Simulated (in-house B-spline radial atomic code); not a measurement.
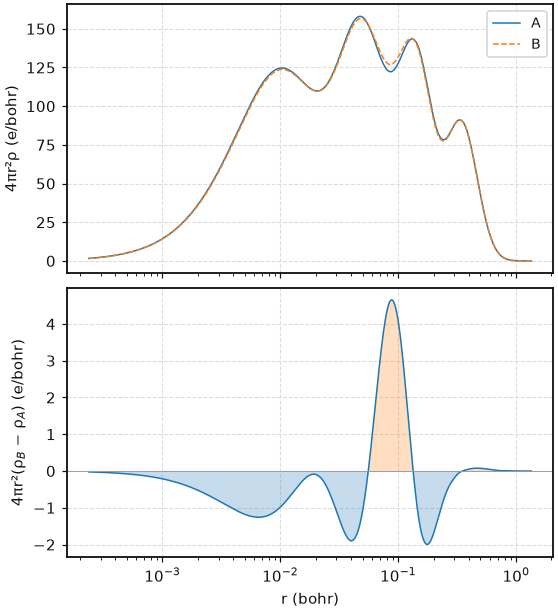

The Po³¹⁺ ion was computed in two configurations: [Ar] 3d9 4s2 4p6 4d10 4f8 (3d3/2: 3, 3d5/2: 6, 4f5/2: 3.4286, 4f7/2: 4.5714); [Ne] 3s1 3p6 3d10 4s2 4p6 4d10 4f8 (open shells shared over both j by 2j + 1). Theory: Dirac-Hartree-Fock, average of configuration, Fermi nucleus, basis-set limit (computed with an in-house B-spline radial code).

The plot shows both radial densities and the radial density of run B less that of run A; on the logarithmic r axis, areas aren't charges.

**Which run is A and which is B? Where does the charge move?**

A is [Ar] 3d9 4s2 4p6 4d10 4f8 (3d3/2: 3, 3d5/2: 6, 4f5/2: 3.4286, 4f7/2: 4.5714); B is [Ne] 3s1 3p6 3d10 4s2 4p6 4d10 4f8 (open shells shared over both j by 2j + 1). B holds 0.24 electrons more than A where the difference is positive (most at r = 0.088 bohr) and 0.24 electrons fewer where it is negative (most at r = 0.18 bohr), with no net change. The energy of B less that of A is 1373 eV.

Of two timed runs behind this, the shorter took 0.72 s of wall time and the longer 0.77 s, on one thread (processor not recorded).
